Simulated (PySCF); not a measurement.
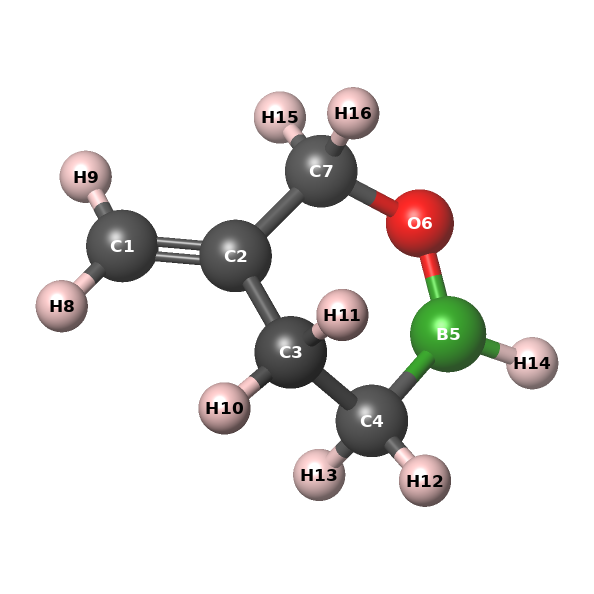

Computed geometry: GFN2-xTB optimisation. No frequency run is at hand to confirm it as a minimum. Level of theory: B3LYP/pcJ-1 indirect spin-spin coupling, non-relativistic, gas phase (PySCF 2.14.0). Isotopes: 11B, 13C, 1H, 17O.

Give the spin–spin coupling constants of these pairs, with the number of bonds between them: C4/B5, B5/O6, B5/H13, B5/C7, C2/B5, B5/H15, B5/H11, B5/H10.

| pair | bonds apart | J (Hz) |
| --- | --- | --- |
| C4, B5 | 1 | 51.4 |
| B5, O6 | 1 | −5.2 |
| B5, H13 | 2 | −4.6 |
| B5, C7 | 2 | −2.1 |
| C2, B5 | 3 | 6.0 |
| B5, H15 | 3 | 2.8 |
| B5, H11 | 3 | 0.8 |
| B5, H10 | 3 | 6.1 |

The geometry is semi-empirical. Around B such bond lengths and angles can be off by a tenth of an ångström or more and by several degrees, and values that hang on the shape move with them.

Cost: the B3LYP/pcJ-1 indirect spin-spin coupling run behind this (16 atoms in its input) took 1.9 min on one thread of Arm Neoverse N1, with a peak memory of 1.2 GiB. The host was shared with other jobs, which can slow a run.
